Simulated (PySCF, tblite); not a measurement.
# C5H7FO: protonation, part 3 of 4

tblite 0.8.0 and PySCF 2.14.0. Atoms count from 0. Earlier steps stand in the parts before.

## 14. Optimising the geometry with GFN2-xTB

This step treats C₅H₈FO+, `C=C/[O+]=C/CCF`.

The job: settings as JSON, then the geometry in Å.

```
{"job": {"kind": "relax", "xc": "GFN2-xTB", "basis": "xTB"}, "charge": 1, "multiplicity": 1}
C      3.293900    -0.280100     0.121100
C      2.039200     0.210300    -0.167000
O      0.932600    -0.454600     0.267000
C     -0.299000     0.113700    -0.080200
C     -1.457500    -0.484100     0.319600
C     -2.803400     0.099400    -0.046700
F     -2.666400     1.278500    -0.787000
H      3.427800    -1.200400     0.693700
H      4.169900     0.272100    -0.221400
H      1.866000     1.135500    -0.701600
H     -0.275700     1.035200    -0.645600
H     -1.448900    -1.426200     0.885600
H     -3.409900    -0.621400    -0.616600
H     -3.369400     0.329400     0.877000
H     -1.374200     0.098800     1.203100
```

The log of the run:

```text
step      E/eV     max force
  0    -626.33207    6.238
  1    -626.97935    2.376
  2    -627.15867    1.544
  3    -627.37537    1.349
  4    -627.46175    0.762
  5    -627.52237    0.584
  6    -627.55722    0.592
  7    -627.59789    0.539
  8    -627.63316    0.455
  9    -627.66404    0.482
 10    -627.68863    0.380
 11    -627.70497    0.307
 12    -627.71638    0.291
 13    -627.72543    0.255
 14    -627.73148    0.261
 15    -627.73607    0.239
 16    -627.74056    0.163
 17    -627.74520    0.190
 18    -627.74987    0.190
 19    -627.75404    0.159
 20    -627.75753    0.141
 21    -627.76065    0.147
 22    -627.76340    0.133
 23    -627.76587    0.123
 24    -627.76837    0.148
 25    -627.77098    0.139
 26    -627.77362    0.135
 27    -627.77600    0.118
 28    -627.77788    0.098
 29    -627.77945    0.111
 30    -627.78096    0.106
 31    -627.78250    0.109
 32    -627.78411    0.106
 33    -627.78588    0.128
 34    -627.78792    0.140
 35    -627.79023    0.116
 36    -627.79255    0.108
 37    -627.79449    0.097
 38    -627.79599    0.092
 39    -627.79728    0.084
 40    -627.79849    0.089
 41    -627.79970    0.098
 42    -627.80095    0.119
 43    -627.80235    0.092
 44    -627.80397    0.092
 45    -627.80528    0.125
 46    -627.80693    0.139
 47    -627.80857    0.108
 48    -627.81019    0.104
 49    -627.81184    0.117
 50    -627.81354    0.165
 51    -627.81595    0.171
 52    -627.81911    0.132
 53    -627.82172    0.085
 54    -627.82242    0.071
 55    -627.82311    0.058
 56    -627.82361    0.082
 57    -627.82413    0.068
 58    -627.82447    0.036
 59    -627.82459    0.021
 60    -627.82464    0.016
 61    -627.82472    0.018
 62    -627.82478    0.018
 63    -627.82484    0.018
 64    -627.82489    0.018
 65    -627.82495    0.020
 66    -627.82506    0.026
 67    -627.82521    0.035
 68    -627.82539    0.033
 69    -627.82555    0.025
 70    -627.82570    0.031
 71    -627.82587    0.038
 72    -627.82608    0.041
 73    -627.82631    0.039
 74    -627.82650    0.036
 75    -627.82665    0.038
 76    -627.82679    0.033
 77    -627.82691    0.027
 78    -627.82704    0.030
 79    -627.82715    0.023
 80    -627.82724    0.022
 81    -627.82730    0.023
 82    -627.82736    0.022
 83    -627.82742    0.022
 84    -627.82749    0.023
 85    -627.82757    0.023
 86    -627.82769    0.030
 87    -627.82791    0.043
 88    -627.82827    0.052
 89    -627.82873    0.048
 90    -627.82912    0.055
 91    -627.82938    0.052
 92    -627.82964    0.055
 93    -627.82999    0.052
 94    -627.83032    0.048
 95    -627.83050    0.042
 96    -627.83063    0.025
 97    -627.83071    0.026
 98    -627.83085    0.027
 99    -627.83101    0.027
100    -627.83118    0.033
101    -627.83125    0.013
102    -627.83128    0.014
103    -627.83130    0.013
104    -627.83134    0.018
105    -627.83138    0.020
106    -627.83142    0.017
107    -627.83145    0.014
108    -627.83148    0.014
109    -627.83151    0.022
110    -627.83155    0.022
111    -627.83161    0.020
112    -627.83165    0.016
113    -627.83168    0.014
114    -627.83170    0.012
115    -627.83172    0.011
116    -627.83176    0.018
117    -627.83182    0.024
118    -627.83189    0.023
119    -627.83193    0.013
120    -627.83195    0.006
```

Step by step: (not every step is listed)

| step | energy from step 0 (eV) | largest force (eV/Å) |
| --- | --- | --- |
| 0 | 0.0000 | 6.2385 |
| 1 | -0.6473 | 2.3762 |
| 2 | -0.8266 | 1.5442 |
| 3 | -1.0433 | 1.3490 |
| 4 | -1.1297 | 0.7622 |
| 5 | -1.1903 | 0.5844 |
| 6 | -1.2251 | 0.5915 |
| 7 | -1.2658 | 0.5389 |
| 8 | -1.3011 | 0.4551 |
| 18 | -1.4178 | 0.1897 |
| 28 | -1.4458 | 0.0983 |
| 38 | -1.4639 | 0.0923 |
| 48 | -1.4781 | 0.1037 |
| 58 | -1.4924 | 0.0362 |
| 68 | -1.4933 | 0.0333 |
| 78 | -1.4950 | 0.0300 |
| 88 | -1.4962 | 0.0520 |
| 98 | -1.4988 | 0.0270 |
| 108 | -1.4994 | 0.0139 |
| 115 | -1.4996 | 0.0112 |
| 116 | -1.4997 | 0.0177 |
| 117 | -1.4997 | 0.0243 |
| 118 | -1.4998 | 0.0226 |
| 119 | -1.4999 | 0.0127 |
| 120 | -1.4999 | 0.0059 |

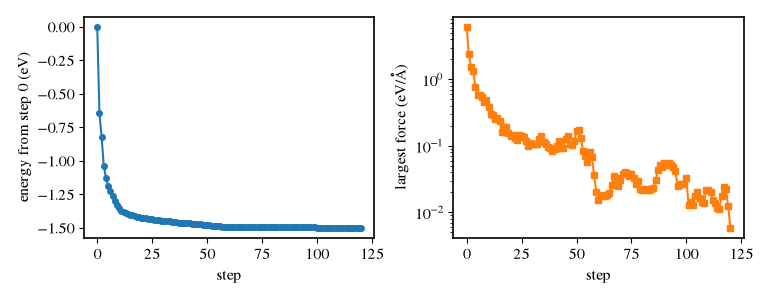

Energy and force, step by step.

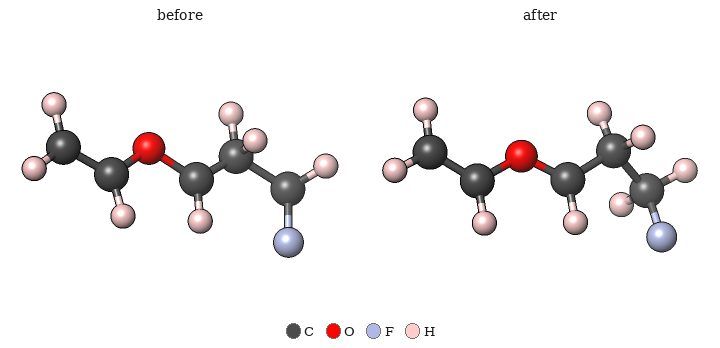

The geometry before (left) and after (right).

Distances of close pairs at the start and the end, largest changes first:

| bond | before (Å) | after (Å) | change (Å) |
| --- | --- | --- | --- |
| O2–C3 | 1.400 | 1.255 | -0.145 |
| C3–C4 | 1.364 | 1.461 | +0.097 |
| C0–C1 | 1.378 | 1.327 | -0.051 |
| C4–H14 | 1.062 | 1.102 | +0.040 |
| C5–F6 | 1.399 | 1.361 | -0.038 |
| C4–C5 | 1.512 | 1.544 | +0.032 |
| C1–O2 | 1.362 | 1.378 | +0.016 |
| C3–H10 | 1.081 | 1.097 | +0.015 |

The end geometry stands in the next job.

## 15. Infrared spectrum with GFN2-xTB

The job: settings as JSON, then the geometry in Å.

```
{"job": {"kind": "ir", "xc": "GFN2-xTB", "basis": "xTB"}, "charge": 1, "multiplicity": 1}
C      3.165809    -0.428878    -0.044652
C      2.042480     0.244295    -0.257063
O      0.866803    -0.232640     0.281937
C     -0.246331     0.329921     0.143259
C     -1.454934    -0.205092     0.765487
C     -2.690473    -0.052239    -0.147323
F     -2.767923     1.240480    -0.566951
H      3.177966    -1.335569     0.538743
H      4.100274    -0.084034    -0.452136
H      1.966086     1.159245    -0.832777
H     -0.339936     1.251293    -0.443810
H     -1.329859    -1.236187     1.099404
H     -2.611960    -0.683763    -1.037497
H     -3.606623    -0.282532     0.402816
H     -1.646368     0.421749     1.651546
```

The log of the run:

```text
mode    cm-1     km/mol
  1      45.7      2.14
  2      84.9     12.33
  3     142.3      3.82
  4     167.1      9.28
  5     201.0      3.15
  6     277.5      4.31
  7     424.8      4.30
  8     469.8      3.18
  9     521.8     32.39
 10     678.3      1.30
 11     791.1     25.42
 12     882.2     15.06
 13     893.5      9.73
 14     895.7      6.21
 15     937.9      1.41
 16     989.8     50.36
 17    1009.8     21.05
 18    1064.0     47.13
 19    1077.3    100.26
 20    1111.9     28.22
 21    1156.6     66.15
 22    1189.0      6.31
 23    1236.4     54.41
 24    1252.3     25.04
 25    1289.3      9.36
 26    1309.1     24.46
 27    1325.8     29.62
 28    1356.6     59.48
 29    1437.3      3.58
 30    1512.7    179.21
 31    1630.4     82.60
 32    2870.0     44.39
 33    2931.2      3.91
 34    2963.2      4.71
 35    2977.0      2.39
 36    3012.7      5.00
 37    3051.2      1.27
 38    3107.0     38.03
 39    3149.9     17.18
ZPE 307.583  H(298)-E 331.469  G(298)-E 222.191 kJ/mol  S 366.52 J/(mol K)
```

The strongest bands and the atoms that carry them (share of the mass-weighted mode):

| cm⁻¹ | km/mol | atoms |
| --- | --- | --- |
| 990 | 50.4 | H7 45 %, H9 30 %, C0 10 % |
| 1064 | 47.1 | C5 34 %, F6 21 %, C1 12 % |
| 1077 | 100.3 | C1 26 %, O2 17 %, C5 15 % |
| 1157 | 66.2 | C3 25 %, C4 22 %, H13 17 %, H11 11 % |
| 1236 | 54.4 | H10 23 %, H11 22 %, C4 17 %, H14 12 % |
| 1357 | 59.5 | H11 46 %, H14 37 %, C4 11 % |
| 1513 | 179.2 | C3 56 %, O2 29 % |
| 1630 | 82.6 | C1 43 %, C0 42 % |

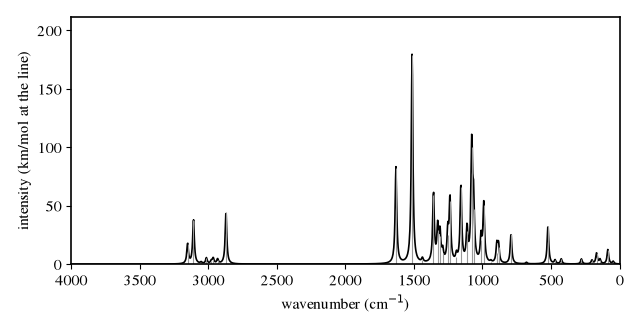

The infrared spectrum from these modes, unscaled. Lines are broadened to a width of 14 cm⁻¹ (Lorentzian).

## 16. Relaxing the molecule at BP86-D3(BJ)/def2-SVP

This step treats C5H8FO+, `C=C/[O+]=C/CCF`.

Settings changed since step 15:

```diff
@@ -1,2 +1,2 @@
-{"job": {"kind": "ir", "xc": "GFN2-xTB", "basis": "xTB"}, "charge": 1, "multiplicity": 1}
+{"job": {"xc": "BP86", "basis": "def2-SVP", "d3": "d3bj", "grid": 1, "kind": "geom"}, "charge": 1, "multiplicity": 1}
 C      3.165809    -0.428878    -0.044652
```

The log of the run:

```text
step   0  E = -369.80980535  max force = 0.026800
step   1  E = -369.81449985  max force = 0.004058
step   2  E = -369.81455585  max force = 0.000454
step   3  E = -369.81455588  max force = 0.000483
step   4  E = -369.81455520  max force = 0.000185
optimisation converged
```

Wall time 31 s (1 thread of Intel Xeon 6975P-C, shared host).

Relaxation path:

| step | energy from step 0 (eV) | largest force component (eV/Å) |
| --- | --- | --- |
| 0 | 0.0000 | 1.3781 |
| 1 | -0.1277 | 0.2087 |
| 2 | -0.1293 | 0.0233 |
| 3 | -0.1293 | 0.0248 |
| 4 | -0.1293 | 0.0095 |

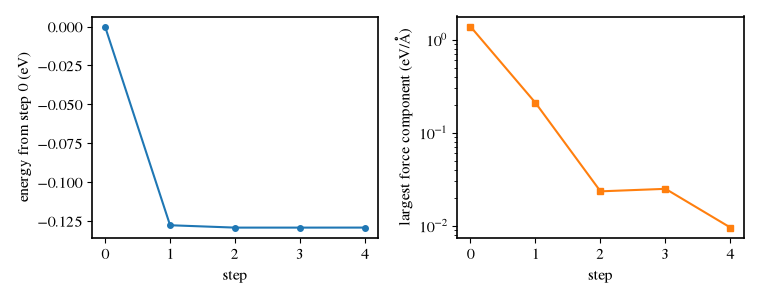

Energy and force, step by step.

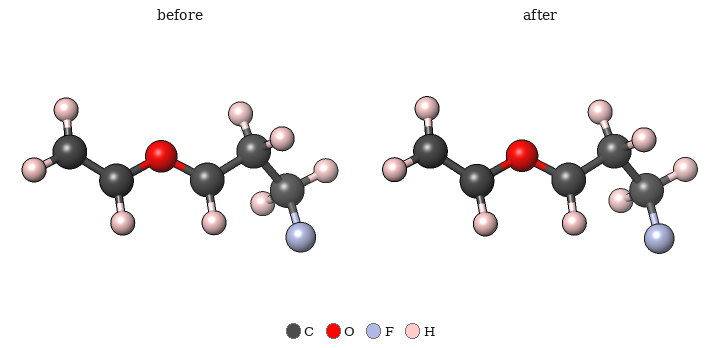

The geometry before (left) and after (right).

Distances of close pairs at the start and the end, largest changes first:

| bond | before (Å) | after (Å) | change (Å) |
| --- | --- | --- | --- |
| C1–O2 | 1.378 | 1.416 | +0.037 |
| C0–H8 | 1.076 | 1.100 | +0.024 |
| C0–H7 | 1.078 | 1.101 | +0.023 |
| O2–C3 | 1.255 | 1.277 | +0.022 |
| C4–H14 | 1.102 | 1.122 | +0.020 |
| C1–H9 | 1.084 | 1.102 | +0.019 |
| C5–F6 | 1.361 | 1.380 | +0.018 |
| C4–H11 | 1.091 | 1.109 | +0.018 |

The final coordinates are the input of the step that follows.

| at the end point | value |
| --- | --- |
| point group (found at 0.08 Å tolerance) | C1 |
| rotational constants (GHz, main isotopes) | 9.574, 0.988, 0.925 |

## 17. Single point (C5H8FO+, C=C/[O+]=C/CCF, multiplicity 1): B3LYP-D3(BJ)/def2-TZVP

Geometry: BP86-D3(BJ)/def2-SVP.

The job: settings as JSON, then the geometry in Å.

```
{"job": {"kind": "sp", "xc": "B3LYP", "basis": "def2-TZVP", "d3": "d3bj", "grid": 2}, "charge": 1, "multiplicity": 1}
C      3.188044    -0.386801    -0.004358
C      2.064268     0.299457    -0.240382
O      0.862926    -0.224472     0.294933
C     -0.269958     0.344942     0.145742
C     -1.476959    -0.221928     0.747841
C     -2.705996    -0.112211    -0.195021
F     -2.775087     1.184565    -0.661303
H      3.184573    -1.319020     0.581848
H      4.141218    -0.010373    -0.405227
H      1.942735     1.237568    -0.806283
H     -0.323101     1.288622    -0.440551
H     -1.303478    -1.248297     1.129500
H     -2.603987    -0.809719    -1.053809
H     -3.625245    -0.362788     0.373843
H     -1.691066     0.438901     1.629336
```

The log of the run:

```text
coarse grid: 12568 points
cycle   1  E = -370.1434037194  dE =  1.034e+00  |g| = 7.407e-01  |ddm| = 2.780e+00
cycle   2  E = -369.8119882758  dE =  3.314e-01  |g| = 1.448e+00  |ddm| = 1.768e+00
cycle   3  E = -370.2452135893  dE = -4.332e-01  |g| = 1.978e-01  |ddm| = 1.122e+00
cycle   4  E = -370.2529679599  dE = -7.754e-03  |g| = 9.734e-02  |ddm| = 1.963e-01
cycle   5  E = -370.2545893802  dE = -1.621e-03  |g| = 3.221e-02  |ddm| = 6.380e-02
cycle   6  E = -370.2548055473  dE = -2.162e-04  |g| = 8.655e-03  |ddm| = 2.294e-02
cycle   7  E = -370.2548196312  dE = -1.408e-05  |g| = 2.295e-03  |ddm| = 6.202e-03
cycle   8  E = -370.2548207560  dE = -1.125e-06  |g| = 6.475e-04  |ddm| = 1.772e-03
final grid: 121832 points
cycle   9  E = -370.2496062846  dE = -6.196e-05  |g| = 6.890e-03  |ddm| = 6.355e-02
cycle  10  E = -370.2495962311  dE =  1.005e-05  |g| = 1.032e-02  |ddm| = 9.119e-03
cycle  11  E = -370.2496151656  dE = -1.893e-05  |g| = 1.603e-03  |ddm| = 6.032e-03
cycle  12  E = -370.2496156198  dE = -4.542e-07  |g| = 4.823e-04  |ddm| = 1.160e-03
cycle  13  E = -370.2496156562  dE = -3.639e-08  |g| = 2.260e-04  |ddm| = 3.738e-04
cycle  14  E = -370.2496156653  dE = -9.101e-09  |g| = 2.995e-05  |ddm| = 1.495e-04
converged SCF energy = -370.2496156653
```

Run time: 14 s. Hardware: 1 thread of Intel Xeon 6975P-C, shared host; peak memory 0.77 GiB.

## 18. Optimising the geometry with GFN2-xTB

This step treats C5H8FO+, `C=C[OH+]/C=C/CF`.

The job: settings as JSON, then the geometry in Å.

```
{"job": {"kind": "relax", "xc": "GFN2-xTB", "basis": "xTB"}, "charge": 1, "multiplicity": 1}
C      3.293900    -0.280100     0.121100
C      2.039200     0.210300    -0.167000
O      0.932600    -0.454600     0.267000
C     -0.299000     0.113700    -0.080200
C     -1.457500    -0.484100     0.319600
C     -2.803400     0.099400    -0.046700
F     -2.666400     1.278500    -0.787000
H      3.427800    -1.200400     0.693700
H      4.169900     0.272100    -0.221400
H      1.866000     1.135500    -0.701600
H     -0.275700     1.035200    -0.645600
H     -1.448900    -1.426200     0.885600
H     -3.409900    -0.621400    -0.616600
H     -3.369400     0.329400     0.877000
H      0.997800    -1.299900     0.728400
```

The log of the run:

```text
step      E/eV     max force
  0    -626.50822    4.928
  1    -626.70593    3.628
  2    -626.83564    0.519
  3    -626.85285    0.372
  4    -626.86277    0.296
  5    -626.86758    0.227
  6    -626.87313    0.218
  7    -626.87841    0.147
  8    -626.88174    0.162
  9    -626.88629    0.197
 10    -626.88917    0.160
 11    -626.89179    0.134
 12    -626.89419    0.143
 13    -626.89683    0.142
 14    -626.89947    0.155
 15    -626.90235    0.157
 16    -626.90586    0.210
 17    -626.91001    0.208
 18    -626.91412    0.184
 19    -626.91738    0.161
 20    -626.91959    0.101
 21    -626.92120    0.168
 22    -626.92257    0.105
 23    -626.92394    0.084
 24    -626.92543    0.082
 25    -626.92615    0.086
 26    -626.92732    0.065
 27    -626.92815    0.072
 28    -626.92916    0.072
 29    -626.93014    0.077
 30    -626.93116    0.080
 31    -626.93227    0.100
 32    -626.93374    0.136
 33    -626.93566    0.143
 34    -626.93796    0.134
 35    -626.94055    0.137
 36    -626.94348    0.159
 37    -626.94646    0.148
 38    -626.94883    0.108
 39    -626.95052    0.098
 40    -626.95206    0.118
 41    -626.95382    0.134
 42    -626.95605    0.121
 43    -626.95855    0.132
 44    -626.96073    0.106
 45    -626.96258    0.104
 46    -626.96460    0.115
 47    -626.96706    0.221
 48    -626.96934    0.130
 49    -626.97255    0.163
 50    -626.97618    0.150
 51    -626.97804    0.134
 52    -626.98037    0.130
 53    -626.98345    0.232
 54    -626.98621    0.207
 55    -626.98787    0.149
 56    -626.98877    0.095
 57    -626.98950    0.069
 58    -626.99032    0.154
 59    -626.99107    0.093
 60    -626.99157    0.050
 61    -626.99178    0.040
 62    -626.99213    0.068
 63    -626.99249    0.080
 64    -626.99287    0.073
 65    -626.99321    0.054
 66    -626.99358    0.057
 67    -626.99406    0.061
 68    -626.99464    0.061
 69    -626.99511    0.058
 70    -626.99533    0.032
 71    -626.99542    0.021
 72    -626.99546    0.018
 73    -626.99550    0.016
 74    -626.99557    0.017
 75    -626.99562    0.020
 76    -626.99568    0.024
 77    -626.99575    0.026
 78    -626.99586    0.027
 79    -626.99600    0.030
 80    -626.99617    0.032
 81    -626.99634    0.039
 82    -626.99649    0.040
 83    -626.99658    0.027
 84    -626.99665    0.018
 85    -626.99670    0.016
 86    -626.99675    0.018
 87    -626.99678    0.018
 88    -626.99681    0.022
 89    -626.99684    0.021
 90    -626.99686    0.012
 91    -626.99687    0.009
```

Along the way: (not every step is listed)

| step | energy from step 0 (eV) | largest force (eV/Å) |
| --- | --- | --- |
| 0 | 0.0000 | 4.9277 |
| 1 | -0.1977 | 3.6277 |
| 2 | -0.3274 | 0.5191 |
| 3 | -0.3446 | 0.3724 |
| 4 | -0.3545 | 0.2961 |
| 5 | -0.3594 | 0.2267 |
| 6 | -0.3649 | 0.2175 |
| 7 | -0.3702 | 0.1465 |
| 8 | -0.3735 | 0.1620 |
| 15 | -0.3941 | 0.1573 |
| 22 | -0.4143 | 0.1052 |
| 29 | -0.4219 | 0.0769 |
| 36 | -0.4353 | 0.1592 |
| 43 | -0.4503 | 0.1318 |
| 50 | -0.4680 | 0.1503 |
| 57 | -0.4813 | 0.0691 |
| 64 | -0.4846 | 0.0726 |
| 71 | -0.4872 | 0.0212 |
| 78 | -0.4876 | 0.0269 |
| 85 | -0.4885 | 0.0159 |
| 86 | -0.4885 | 0.0175 |
| 87 | -0.4886 | 0.0182 |
| 88 | -0.4886 | 0.0221 |
| 89 | -0.4886 | 0.0214 |
| 90 | -0.4886 | 0.0124 |
| 91 | -0.4886 | 0.0090 |

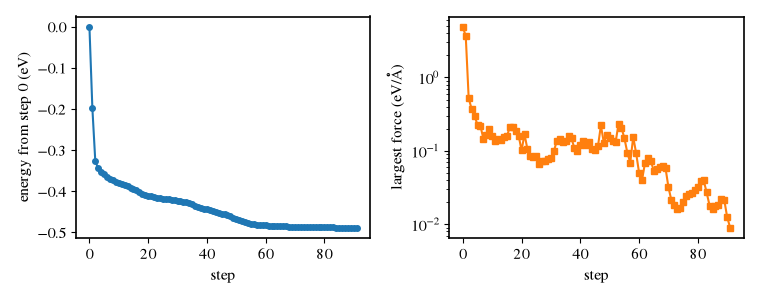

Energy and force, step by step.

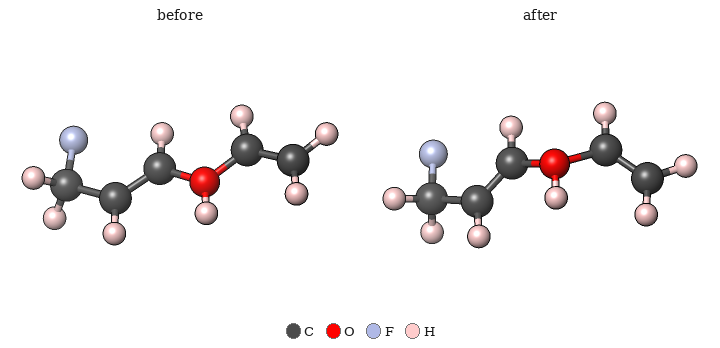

The geometry before (left) and after (right).

Close pairs (by a distance rule), those that changed most:

| bond | before (Å) | after (Å) | change (Å) |
| --- | --- | --- | --- |
| C1–O2 | 1.362 | 1.439 | +0.077 |
| C0–C1 | 1.378 | 1.310 | -0.067 |
| C3–C4 | 1.364 | 1.319 | -0.045 |
| C5–F6 | 1.399 | 1.361 | -0.038 |
| O2–C3 | 1.400 | 1.433 | +0.033 |
| C4–C5 | 1.512 | 1.492 | -0.020 |
| O2–H14 | 0.965 | 0.984 | +0.019 |
| C4–H11 | 1.099 | 1.082 | -0.017 |

The next job starts from the end point, and lists it.

## 19. Harmonic vibrations with GFN2-xTB

The job: settings as JSON, then the geometry in Å.

```
{"job": {"kind": "ir", "xc": "GFN2-xTB", "basis": "xTB"}, "charge": 1, "multiplicity": 1}
C      3.064272    -0.540612    -0.144970
C      2.106350     0.348649    -0.052555
O      0.956825     0.134793     0.785577
C     -0.328589     0.399026     0.209659
C     -1.350319    -0.423765     0.345832
C     -2.700760    -0.103094    -0.201711
F     -2.685289     1.083121    -0.868461
H      3.043519    -1.497152     0.353255
H      3.938930    -0.330978    -0.735501
H      2.078756     1.320191    -0.519378
H     -0.369918     1.354707    -0.290089
H     -1.281835    -1.370400     0.864632
H     -3.024091    -0.877921    -0.907857
H     -3.438031    -0.022894     0.607246
H      0.987282    -0.766307     1.180596
```

The log of the run:

```text
mode    cm-1     km/mol
  1      55.2      0.06
  2      61.6      1.74
  3     124.6      3.20
  4     172.0      1.17
  5     223.2      7.14
  6     306.7     10.99
  7     380.1      6.36
  8     435.7      8.33
  9     607.7     22.93
 10     665.8      8.55
 11     717.0     28.58
 12     776.2    134.33
 13     846.3     35.10
 14     884.9      0.15
 15     922.4     38.67
 16     938.6     97.68
 17     982.6     52.57
 18     984.1     95.77
 19     992.2    114.53
 20    1026.6     32.34
 21    1101.2     82.19
 22    1127.9     58.88
 23    1170.7      2.06
 24    1214.6     14.48
 25    1234.5     44.11
 26    1248.9     43.36
 27    1289.6      1.29
 28    1354.6     11.75
 29    1390.3     17.77
 30    1692.6     56.07
 31    1700.9     18.90
 32    2913.7      0.14
 33    2929.7      5.29
 34    3072.2      2.55
 35    3100.6      8.57
 36    3106.8     17.20
 37    3111.7     13.50
 38    3145.7     18.75
 39    3177.2     49.31
ZPE 306.164  H(298)-E 330.411  G(298)-E 220.607 kJ/mol  S 368.29 J/(mol K)
```

Which atoms move in the most intense modes:

| cm⁻¹ | km/mol | atoms |
| --- | --- | --- |
| 776 | 134.3 | H14 50 %, O2 25 % |
| 939 | 97.7 | C3 22 %, O2 20 %, C4 13 %, H11 11 % |
| 983 | 52.6 | H11 21 %, C5 17 %, C4 10 % |
| 984 | 95.8 | H11 26 %, C5 13 %, H10 12 %, C4 11 % |
| 992 | 114.5 | H7 40 %, H9 25 % |
| 1101 | 82.2 | C5 33 %, F6 20 %, C4 11 % |
| 1128 | 58.9 | H14 30 %, H10 15 %, H11 12 % |
| 1693 | 56.1 | C1 26 %, C0 25 %, C4 22 %, C3 20 % |

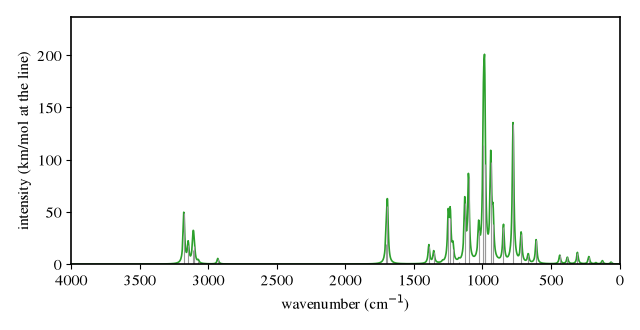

The infrared spectrum from these modes, unscaled. Lines are broadened to a width of 14 cm⁻¹ (Lorentzian).

(Continued in part 4 of 4.)
